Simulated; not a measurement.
Cl2FGe···CH4 (doublet)

Input

```
crystal:
  periodic: [false, false, false]
  atoms:
    - { symbol: Ge, position_ang: [0.022631, 0.038514, -0.158951] }
    - { symbol: H, position_ang: [-0.013028, -0.022516, 1.390007] }
    - { symbol: Cl, position_ang: [2.039861, 0.010788, -0.91536] }
    - { symbol: Cl, position_ang: [-1.009583, 1.771543, -0.916108] }
    - { symbol: F, position_ang: [-0.78813, -1.366086, -0.809185] }
    - { symbol: C, position_ang: [0.000837, 0.001377, 3.698344] }
    - { symbol: H, position_ang: [-0.590125, -0.91908, 3.818522] }
    - { symbol: H, position_ang: [1.095201, -0.049325, 3.803171] }
    - { symbol: H, position_ang: [-0.500964, 0.975286, 3.803059] }
magnetization:
  spin_polarized: true
  initial_magnetization: 1
basis:
  gaussian: { orbitals: def2-SVP }
hamiltonian:
  xc: pbe
relax:
  f_tol: 0.03
  max_steps: 50
output:
  orbitals: {}
```

Command:

```sh
dft run input.yaml --threads 4 --pin off --max-ram 5120MiB --backend cpu --events-out ev --progress --plain --runs-dir out
```

The fields are those of the run's last geometry, not of the input's.

Computed with UKS PBE/def2-SVP.

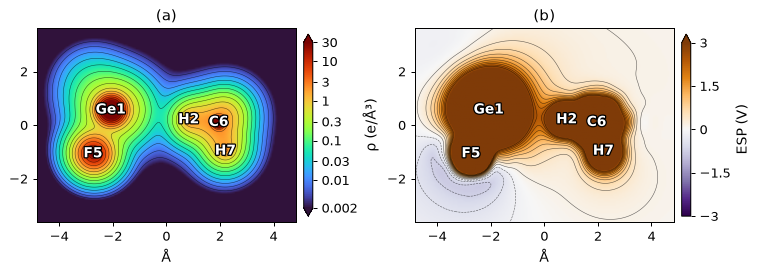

Figure 1. (a) electron density; (b) molecular electrostatic potential on the plane of atoms H2, C6 and H7.

Interpret the plot.

- The plane passes through Ge, H, F and C nuclei.
- Ge1···H2 (2.93 Å): the density falls to about 0.05 e/Å³ on the way.
- Ge–F (1.76 Å): ρ is about 0.87 e/Å³ halfway.
- C–H (1.11 Å): ρ is about 1.8 e/Å³ halfway.
- Outside the dense part of the complex the potential is most negative (−0.8 V) near F5.

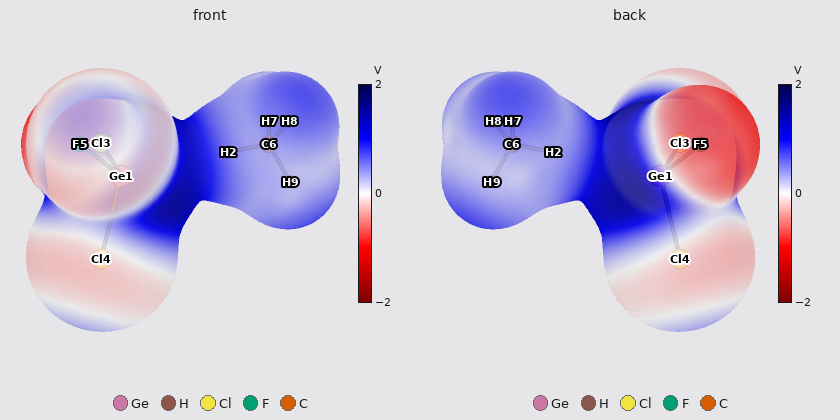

Figure 2. The electrostatic potential painted on the density surface at 0.002 e/bohr³, seen from the front and from behind; red is negative and blue positive.

Describe the electrostatic potential map.

The most negative region (about −0.8 V) lies over F5, the most positive (about +1.6 V) over Ge1. Cl3 shows a σ-hole: about +0.3 V at the tip opposite its bond, against about −0.1 V on its flanks. Cl4 shows a σ-hole: about +0.3 V at the tip opposite its bond, against about −0.1 V on its flanks.

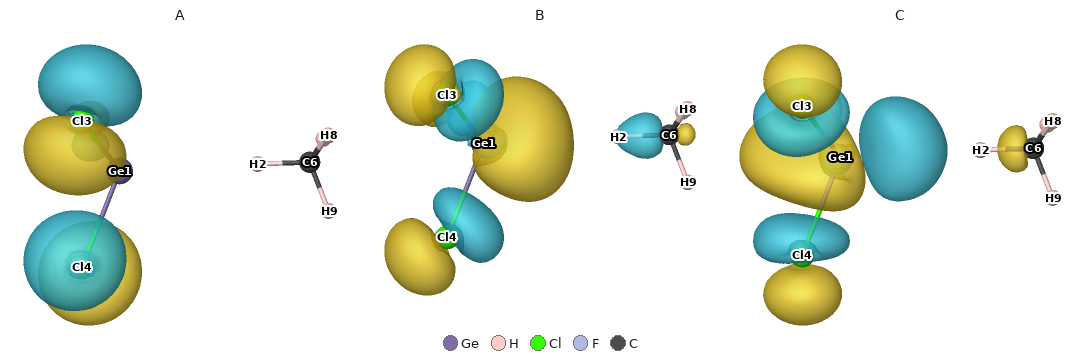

Figure 3. Three frontier orbitals at ±0.1 Å⁻³ᐟ² (yellow and cyan are the two phases), in no order.

Order the three orbitals by energy and name them. All are α orbitals.

A is the HOMO−1 (α) (−7.99 eV). By Hirshfeld shares it lies mainly on Cl3 (about 45 %) and Cl4 (about 45 %); largely a combination of lone pairs on Cl3 and Cl4. B is the HOMO (α) (−6.49 eV). By Hirshfeld shares it lies mainly on Ge1 (about 45 %), Cl3 (about 20 %), Cl4 (about 20 %) and F5 (about 10 %). C is the LUMO (α) (−1.46 eV). Its weight (Hirshfeld) is mainly on Ge1 (about 50 %), Cl3 (about 20 %), Cl4 (about 20 %) and F5 (about 5 %).

What is the gap between the highest occupied and lowest empty α orbitals?

5.03 eV between the orbital energies.

The PBE/def2-SVP relaxation behind this (9 atoms in its input) took 26 s on 4 threads of Arm Neoverse V2, with a peak memory of 0.19 GiB. The host was shared, and the program was a development build.
